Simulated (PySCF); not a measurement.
# 1,3-dithiane (C4H8S2): a tour of settings

Which settings matter for 1,3-dithiane (C4H8S2) (`C1CSCSC1`)?

Programs: PySCF 2.14.0, with density-fitted response routines of our own. Each step states its level of theory. These are calculated values for one molecule in the gas phase, unless marked as measured. Atoms count from 0, in the outputs and in this text.

### 1 The molecule as given

14 atoms, charge 0, multiplicity 1; geometry from: GFN2-xTB.

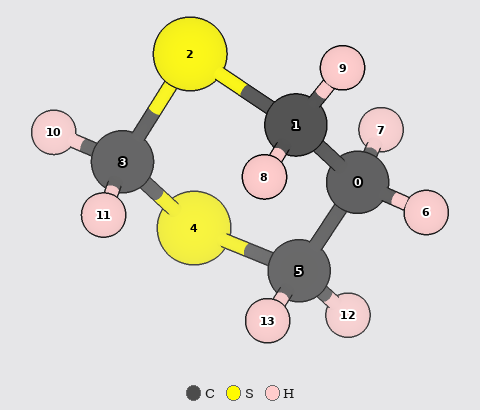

The starting geometry (carbon dark grey, sulfur yellow, hydrogen pink), atoms numbered; sticks join atoms by distance.

### 2 Nuclear shieldings: PBE0/pcSseg-1

Job settings and geometry (Å):

```
{"job": {"kind": "nmr", "xc": "PBE0", "basis": "pcSseg-1"}, "charge": 0, "multiplicity": 1}
C     -1.254986     0.072476    -0.217872
C     -0.576041    -1.253278     0.095064
S      0.951730    -1.498399    -0.870744
C      1.863760    -0.066792    -0.235514
S      1.087235     1.517733    -0.648214
C     -0.462487     1.271984     0.281547
H     -2.236556     0.080609     0.265138
H     -1.403349     0.159270    -1.296457
H     -0.317760    -1.325737     1.153761
H     -1.217680    -2.090737    -0.174185
H      2.844646    -0.076525    -0.702054
H      1.950966    -0.150470     0.847530
H     -1.024735     2.193941     0.142292
H     -0.205423     1.165452     1.337541
```

Level: GIAO PBE0/pcSseg-1 NMR shielding, non-relativistic, gas phase.

Launch:

```bash
$ OMP_NUM_THREADS=1 python probes_run.py task.json out
```

The driver reads the jobs from task.json and runs them one after another.

The log of the run:

```text
coarse grid: 12552 points
cycle   1  E = -953.0358203447  dE =  6.435e-01  |g| = 2.523e-01  |ddm| = 3.460e+00
cycle   2  E = -953.0431305866  dE = -7.310e-03  |g| = 2.209e-01  |ddm| = 6.181e-01
cycle   3  E = -953.0554883463  dE = -1.236e-02  |g| = 5.107e-02  |ddm| = 2.774e-01
cycle   4  E = -953.0560707803  dE = -5.824e-04  |g| = 1.948e-02  |ddm| = 8.136e-02
cycle   5  E = -953.0561695788  dE = -9.880e-05  |g| = 5.118e-03  |ddm| = 2.829e-02
cycle   6  E = -953.0561758724  dE = -6.294e-06  |g| = 1.366e-03  |ddm| = 7.560e-03
final grid: 111304 points
cycle   7  E = -953.0983788882  dE = -3.125e-05  |g| = 1.054e-02  |ddm| = 3.166e-02
cycle   8  E = -953.0983538882  dE =  2.500e-05  |g| = 1.451e-02  |ddm| = 2.145e-02
cycle   9  E = -953.0984058160  dE = -5.193e-05  |g| = 8.189e-04  |ddm| = 1.329e-02
cycle  10  E = -953.0984059859  dE = -1.699e-07  |g| = 1.396e-04  |ddm| = 1.123e-03
cycle  11  E = -953.0984059896  dE = -3.669e-09  |g| = 7.734e-05  |ddm| = 2.398e-04
cycle  12  E = -953.0984059912  dE = -1.587e-09  |g| = 1.909e-05  |ddm| = 9.794e-05
cycle  13  E = -953.0984059913  dE = -8.663e-11  |g| = 4.273e-06  |ddm| = 2.261e-05
converged SCF energy = -953.0984059913

GIAO shielding tensors (ppm)
atom      isotropic    diamagn.    paramagn.     s11        s22        s33       span
  0 C      155.321     246.604     -91.283    142.438    145.485    178.039     35.601
  1 C      148.300     248.206     -99.906    141.145    148.283    155.472     14.327
  2 S      461.620    1054.491    -592.871    288.368    530.851    565.642    277.273
  3 C      141.007     250.939    -109.932    120.537    147.783    154.700     34.163
  4 S      461.698    1054.493    -592.796    288.816    530.653    565.625    276.809
  5 C      148.320     248.211     -99.891    141.182    148.280    155.498     14.316
  6 H       29.682      29.314       0.368     25.022     27.536     36.488     11.466
  7 H       29.793      29.170       0.623     27.393     27.416     34.571      7.178
  8 H       28.970      30.127      -1.157     24.471     28.047     34.393      9.922
  9 H       29.051      29.273      -0.222     23.648     27.036     36.469     12.821
 10 H       28.276      29.080      -0.804     22.628     26.684     35.515     12.888
 11 H       27.602      29.795      -2.193     21.017     28.023     33.767     12.750
 12 H       29.052      29.275      -0.222     23.651     27.034     36.472     12.821
 13 H       28.972      30.132      -1.159     24.474     28.047     34.396      9.922
```

Run time: 38 s. Hardware: 1 thread, shared host.

The references, computed at this level on geometries of the same kind, shield at (ppm): ¹H TMS 31.72, ¹³C TMS 186.9, ³³S CS2 504. Their shielding less the atom's gives the shift. The references are single molecules in the gas phase. Atoms listed in one row are averaged.

| atoms | environment | σ (ppm) | δ (ppm) | δ scaled to CDCl3 |
| --- | --- | --- | --- | --- |
| C3 | sp3 CH2 bonded to 2 S | 141.0 | 45.9 | 34.1 |
| C1, C5 | sp3 CH2 bonded to S | 148.3 | 38.6 | 31.4 |
| C0 | sp3 CH2 in a ring | 155.3 | 31.6 | 28.9 |
| H10, H11 | hydrogen on an sp3 CH2 bonded to 2 S | 27.94 | 3.78 | 3.67 |
| H8, H9, H12, H13 | hydrogen on an sp3 CH2 bonded to S | 29.01 | 2.71 | 2.66 |
| H6, H7 | hydrogen on an sp3 CH2 in a ring | 29.74 | 1.98 | 1.97 |
| S2, S4 | sulfide sulfur | 462 | 42 | – |

The scaled column applies a straight-line fit of computed shieldings to shifts measured in CDCl3, with any fitted terms for Cl, Br or S neighbours (root-mean-square error 0.16 ppm for H, 1.9 ppm for C).

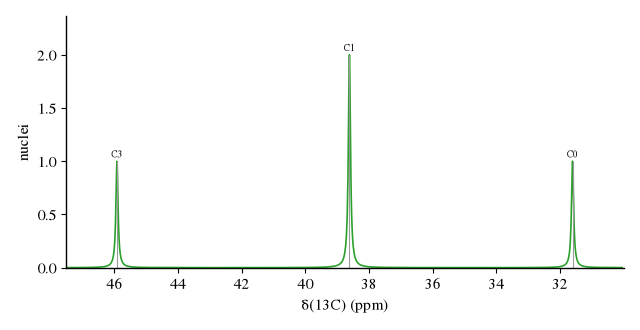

¹³C lines at the computed shifts, without couplings. Lines are broadened to a width of 0.08 ppm (Lorentzian).

The run also stored atomic charges by several schemes (e):

| atoms | Mulliken | IAO | Hirshfeld | ESP fit |
| --- | --- | --- | --- | --- |
| C0 | -0.21 | -0.26 | -0.08 | 0.34 |
| C1, C5 | -0.33 | -0.34 | -0.07 | -0.38 |
| S2, S4 | 0.01 | 0.08 | -0.02 | -0.14 |
| C3 | -0.42 | -0.44 | -0.09 | -0.46 |

IAO charges:

C0 -0.26; C1 -0.34; S2 0.08; C3 -0.44; S4 0.08; C5 -0.34; H6 0.14; H7 0.15; H8 0.14; H9 0.16; H10 0.18; H11 0.15; H12 0.16; H13 0.14

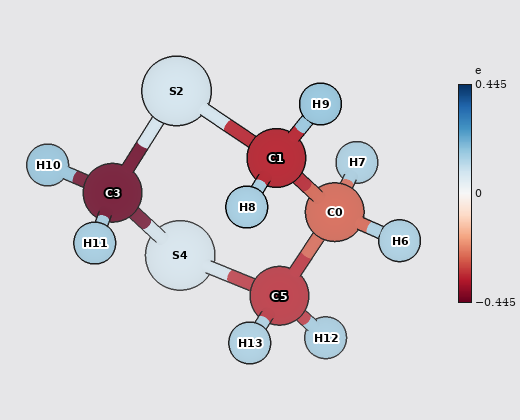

IAO charges, as colours on the atoms.

Mayer bond orders: C0–C1 1.01, C1–S2 1.00, S2–C3 0.98, C3–S4 0.98, S4–C5 1.00, C5–C0 1.01.

Ring of atoms C0, C1, S2, C3, S4, C5: NICS(0) -1.9, NICS(1) -1.5, NICS(1)zz 5.5 ppm (means of both faces).

Orbitals, density, ELF and potential are computed afterwards from the orbital file.

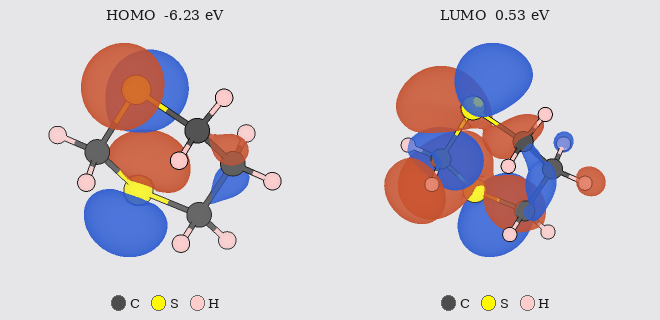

PBE0/pcSseg-1 orbitals near the gap, drawn at the value that encloses 70 % of each; the two colours are the two signs.

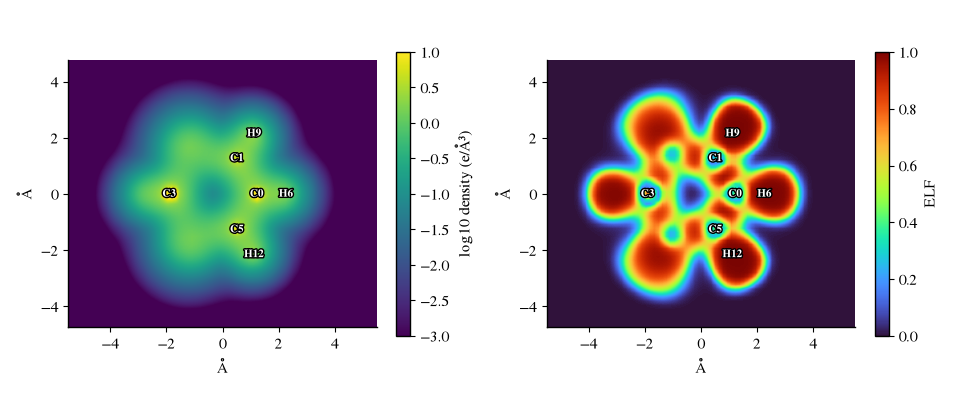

Density (left) and ELF (right) in a plane through or near 7 of the atoms.

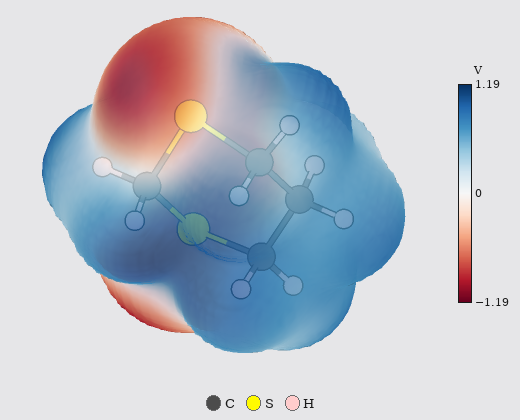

The potential that a unit positive charge feels on the 0.002 e/bohr³ surface, from -1.19 V near S4 to 1.02 V near H11.

### 3 Ultraviolet spectrum: PBE0/def2-SVPD

Settings changed since step 2:

```diff
@@ -1,2 +1,2 @@
-{"job": {"kind": "nmr", "xc": "PBE0", "basis": "pcSseg-1"}, "charge": 0, "multiplicity": 1}
+{"job": {"kind": "uv", "xc": "PBE0", "basis": "def2-SVPD", "nstates": 6, "ntriplets": 2}, "charge": 0, "multiplicity": 1}
 C     -1.254986     0.072476    -0.217872
```

Level: TDDFT PBE0/def2-SVPD, vertical, gas phase, core orbitals frozen in the response.

The log of the run:

```text
coarse grid: 12552 points
cycle   1  E = -952.6993851371  dE =  5.925e-01  |g| = 2.360e-01  |ddm| = 4.834e+00
cycle   2  E = -952.7051221152  dE = -5.737e-03  |g| = 2.193e-01  |ddm| = 9.395e-01
cycle   3  E = -952.7179969092  dE = -1.287e-02  |g| = 4.628e-02  |ddm| = 3.890e-01
cycle   4  E = -952.7185047563  dE = -5.078e-04  |g| = 1.822e-02  |ddm| = 1.263e-01
cycle   5  E = -952.7185980416  dE = -9.329e-05  |g| = 5.731e-03  |ddm| = 4.067e-02
cycle   6  E = -952.7186070026  dE = -8.961e-06  |g| = 9.201e-04  |ddm| = 1.345e-02
final grid: 111304 points
cycle   7  E = -952.8146195072  dE = -3.784e-05  |g| = 1.011e-02  |ddm| = 1.155e-01
cycle   8  E = -952.8145963493  dE =  2.316e-05  |g| = 1.375e-02  |ddm| = 3.154e-02
cycle   9  E = -952.8146454942  dE = -4.914e-05  |g| = 1.057e-03  |ddm| = 1.948e-02
cycle  10  E = -952.8146458096  dE = -3.154e-07  |g| = 1.482e-04  |ddm| = 2.859e-03
cycle  11  E = -952.8146458146  dE = -5.007e-09  |g| = 7.610e-05  |ddm| = 4.896e-04
cycle  12  E = -952.8146458162  dE = -1.613e-09  |g| = 2.346e-05  |ddm| = 1.540e-04
cycle  13  E = -952.8146458164  dE = -1.492e-10  |g| = 5.759e-06  |ddm| = 4.383e-05
converged SCF energy = -952.8146458164

Static polarisability (au): isotropic 86.294, principal 71.586 91.901 95.394

Singlet excitations
state   eV       nm        f      main configurations
  1   5.0322    246.4   0.00797   H->L 0.92
  2   5.4253    228.5   0.00059   H-1->L 0.67, H->L+2 0.28
  3   5.7856    214.3   0.04320   H->L+1 0.94
  4   5.9558    208.2   0.00030   H->L+2 0.66, H-1->L 0.30
  5   6.0023    206.6   0.00308   H->L+3 0.95
  6   6.1602    201.3   0.03355   H->L+4 0.69, H-1->L+1 0.24

Triplet excitations (Tamm-Dancoff, eV): 4.5427 4.9701
```

Run time: 49 s. Hardware: 1 thread, shared host.

Frontier orbitals and where they lie:

| orbital | eV | atoms |
| --- | --- | --- |
| HOMO−3 | -8.87 | S2 39 %, C1 15 %, C0 10 % |
| HOMO−2 | -8.87 | S4 44 %, C5 14 %, C3 12 % |
| HOMO−1 | -6.78 | S2 34 %, S4 34 %, C3 12 % |
| HOMO | -6.22 | S4 40 %, S2 40 %, C5 5 % |
| LUMO | 0.17 | S2 34 %, S4 34 %, C3 10 % |
| LUMO+1 | 0.59 | S4 15 %, S2 15 %, C0 8 % |
| LUMO+2 | 0.82 | S2 27 %, S4 27 %, C1 7 % |

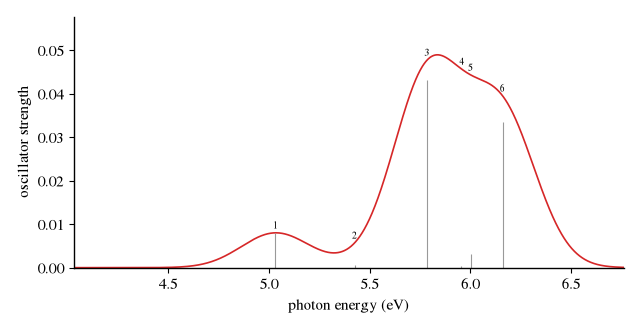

Absorption spectrum from the 6 singlet states computed; above the last one it falls off for lack of states. Lines are broadened to a width of 0.40 eV (Gaussian).

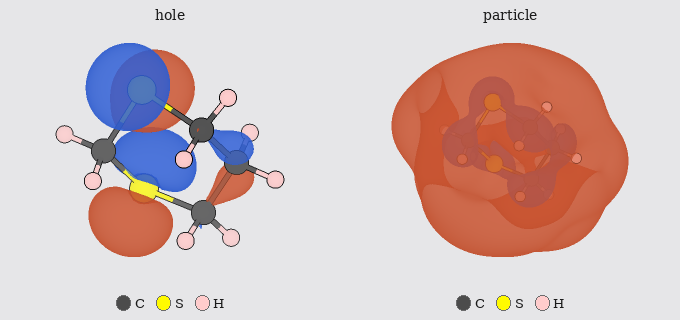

Leading natural transition orbitals of singlet state 3: the electron leaves the hole (left) for the particle orbital (right).

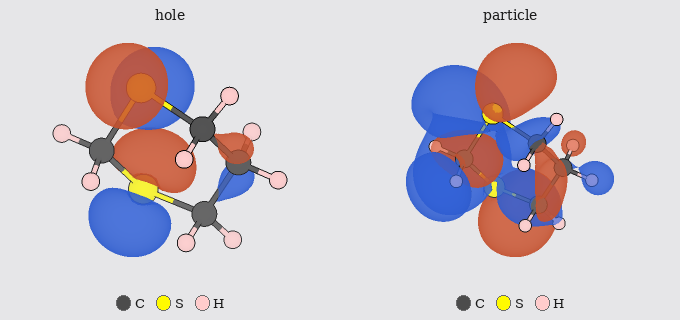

Leading natural transition orbitals of singlet state 1: the electron leaves the hole (left) for the particle orbital (right).

Further results of this job:

| property | computed |
| --- | --- |
| dipole moment (D) | 2.36 |
| polarisability (Å³) | 12.79 |
| HOMO–LUMO gap (eV) | 6.40 |
| −ε(HOMO) (eV) | 6.22 |

### 4 TDDFT and polarisability: B3LYP/def2-SVPD

Settings changed since step 3:

```diff
@@ -1,2 +1,2 @@
-{"job": {"kind": "uv", "xc": "PBE0", "basis": "def2-SVPD", "nstates": 6, "ntriplets": 2}, "charge": 0, "multiplicity": 1}
+{"job": {"kind": "uv", "xc": "B3LYP", "basis": "def2-SVPD", "nstates": 25, "ntriplets": 2, "tda": false}, "charge": 0, "multiplicity": 1}
 C     -1.254986     0.072476    -0.217872
```

Method: TDDFT B3LYP/def2-SVPD, vertical, gas phase, core orbitals frozen in the response.

The log of the run:

```text
coarse grid: 12552 points
cycle   1  E = -953.1804257502  dE =  5.556e-01  |g| = 2.787e-01  |ddm| = 5.045e+00
cycle   2  E = -953.1819405220  dE = -1.515e-03  |g| = 2.923e-01  |ddm| = 1.074e+00
cycle   3  E = -953.2048046087  dE = -2.286e-02  |g| = 6.006e-02  |ddm| = 4.616e-01
cycle   4  E = -953.2057148881  dE = -9.103e-04  |g| = 1.948e-02  |ddm| = 1.602e-01
cycle   5  E = -953.2058167230  dE = -1.018e-04  |g| = 6.930e-03  |ddm| = 4.367e-02
cycle   6  E = -953.2058297975  dE = -1.307e-05  |g| = 1.106e-03  |ddm| = 1.544e-02
cycle   7  E = -953.2058300662  dE = -2.688e-07  |g| = 5.171e-04  |ddm| = 2.637e-03
final grid: 111304 points
cycle   8  E = -953.3099927474  dE = -4.804e-05  |g| = 4.470e-03  |ddm| = 1.195e-01
cycle   9  E = -953.3099885147  dE =  4.233e-06  |g| = 6.022e-03  |ddm| = 1.480e-02
cycle  10  E = -953.3099980236  dE = -9.509e-06  |g| = 7.055e-04  |ddm| = 8.409e-03
cycle  11  E = -953.3099981739  dE = -1.504e-07  |g| = 1.144e-04  |ddm| = 1.992e-03
cycle  12  E = -953.3099981767  dE = -2.777e-09  |g| = 6.586e-05  |ddm| = 3.337e-04
cycle  13  E = -953.3099981779  dE = -1.201e-09  |g| = 1.223e-05  |ddm| = 1.510e-04
cycle  14  E = -953.3099981780  dE = -3.320e-11  |g| = 5.301e-06  |ddm| = 2.620e-05
converged SCF energy = -953.3099981780

Static polarisability (au): isotropic 87.341, principal 72.525 92.913 96.586

Singlet excitations
state   eV       nm        f      main configurations
  1   4.8929    253.4   0.00735   H->L 0.94
  2   5.3082    233.6   0.00083   H-1->L 0.69, H->L+2 0.28
  3   5.5149    224.8   0.03887   H->L+1 0.96
  4   5.7163    216.9   0.00029   H->L+2 0.68, H-1->L 0.28
  5   5.7595    215.3   0.00358   H->L+3 0.98
  6   5.9458    208.5   0.03187   H->L+4 0.65, H-1->L+1 0.30
  7   6.1192    202.6   0.02203   H->L+5 0.91
  8   6.1444    201.8   0.01571   H-1->L+1 0.65, H->L+4 0.29
  9   6.2434    198.6   0.03291   H-1->L+2 0.83
 10   6.3314    195.8   0.03577   H-1->L+3 0.93
 11   6.5905    188.1   0.01351   H-1->L+4 0.87
 12   6.7011    185.0   0.01048   H-1->L+5 0.93
 13   6.8469    181.1   0.00229   H->L+6 0.83, H->L+8 0.13
 14   6.9104    179.4   0.00334   H->L+7 0.56, H->L+9 0.35
 15   7.0132    176.8   0.00261   H->L+8 0.82, H->L+6 0.13
 16   7.1232    174.1   0.02453   H->L+9 0.57, H->L+7 0.38
 17   7.2253    171.6   0.04284   H->L+10 0.85
 18   7.4012    167.5   0.00449   H-1->L+6 0.86
 19   7.4557    166.3   0.01173   H-1->L+7 0.57, H-1->L+9 0.12, H->L+11 0.11
 20   7.5462    164.3   0.00935   H->L+11 0.76, H-1->L+7 0.19
 21   7.6039    163.1   0.05436   H-1->L+8 0.94
 22   7.6159    162.8   0.04556   H-2->L 0.57, H-1->L+9 0.21, H-1->L+7 0.12
 23   7.7005    161.0   0.03172   H-3->L 0.71, H->L+12 0.13, H-1->L+10 0.11
 24   7.7123    160.8   0.00682   H-1->L+9 0.48, H-2->L 0.27, H->L+15 0.10
 25   7.7369    160.3   0.00025   H->L+12 0.77

Triplet excitations (Tamm-Dancoff, eV): 4.4760 4.9219
```

Run time: 66 s. Hardware: 1 thread, shared host.

Key values: HOMO -6.00 eV, LUMO -0.06 eV; lowest singlet 4.89 eV.

### 5 Shielding tensors: PW91/6-31G

Settings changed since step 4:

```diff
@@ -1,2 +1,2 @@
-{"job": {"kind": "uv", "xc": "B3LYP", "basis": "def2-SVPD", "nstates": 25, "ntriplets": 2, "tda": false}, "charge": 0, "multiplicity": 1}
+{"job": {"kind": "nmr", "xc": "PW91", "basis": "6-31G", "pop": true}, "charge": 0, "multiplicity": 1}
 C     -1.254986     0.072476    -0.217872
```

Level: GIAO PW91/6-31G NMR shielding, non-relativistic, gas phase.

The log of the run:

```text
coarse grid: 12552 points
cycle   1  E = -953.4502166271  dE =  5.688e-01  |g| = 3.890e-01  |ddm| = 3.761e+00
cycle   2  E = -953.4131979237  dE =  3.702e-02  |g| = 5.449e-01  |ddm| = 1.276e+00
cycle   3  E = -953.4958361134  dE = -8.264e-02  |g| = 7.870e-02  |ddm| = 7.425e-01
cycle   4  E = -953.4978144620  dE = -1.978e-03  |g| = 2.379e-02  |ddm| = 2.024e-01
cycle   5  E = -953.4979956763  dE = -1.812e-04  |g| = 4.673e-03  |ddm| = 4.630e-02
cycle   6  E = -953.4980009051  dE = -5.229e-06  |g| = 1.953e-03  |ddm| = 8.145e-03
final grid: 111304 points
cycle   7  E = -953.3995446449  dE = -9.753e-06  |g| = 1.305e-02  |ddm| = 3.628e-02
cycle   8  E = -953.3994363565  dE =  1.083e-04  |g| = 2.351e-02  |ddm| = 4.044e-02
cycle   9  E = -953.3995903289  dE = -1.540e-04  |g| = 1.088e-03  |ddm| = 2.882e-02
cycle  10  E = -953.3995906964  dE = -3.675e-07  |g| = 3.582e-04  |ddm| = 2.220e-03
cycle  11  E = -953.3995907329  dE = -3.650e-08  |g| = 6.949e-05  |ddm| = 6.366e-04
cycle  12  E = -953.3995907341  dE = -1.287e-09  |g| = 2.822e-05  |ddm| = 1.330e-04
cycle  13  E = -953.3995907344  dE = -2.069e-10  |g| = 2.944e-06  |ddm| = 3.309e-05
converged SCF energy = -953.3995907344

GIAO shielding tensors (ppm)
atom      isotropic    diamagn.    paramagn.     s11        s22        s33       span
  0 C      166.219     242.294     -76.075    153.485    157.867    187.306     33.821
  1 C      158.252     248.670     -90.417    149.019    158.650    167.087     18.069
  2 S      502.150    1053.620    -551.470    358.146    554.363    593.942    235.796
  3 C      150.691     255.645    -104.954    124.437    160.136    167.499     43.062
  4 S      502.208    1053.621    -551.413    358.517    554.249    593.859    235.342
  5 C      158.271     248.678     -90.407    149.059    158.644    167.111     18.053
  6 H       30.759      29.642       1.117     26.207     28.625     37.445     11.238
  7 H       30.872      28.635       2.237     28.390     28.461     35.764      7.373
  8 H       30.063      30.395      -0.332     25.656     29.230     35.305      9.649
  9 H       30.097      30.202      -0.105     24.630     28.184     37.478     12.848
 10 H       29.331      30.708      -1.377     23.509     27.900     36.584     13.075
 11 H       28.929      30.838      -1.909     22.640     29.166     34.981     12.341
 12 H       30.099      30.204      -0.105     24.633     28.182     37.481     12.848
 13 H       30.066      30.400      -0.334     25.659     29.230     35.309      9.650
```

Wall time 20 s (1 thread, shared host).

This run: σ C3 150.7, C1 158.3, C0 166.2, S2 502, H10 29.13, H8 30.08 ppm (means over like atoms).

(Part 1 of 2 ends here.)
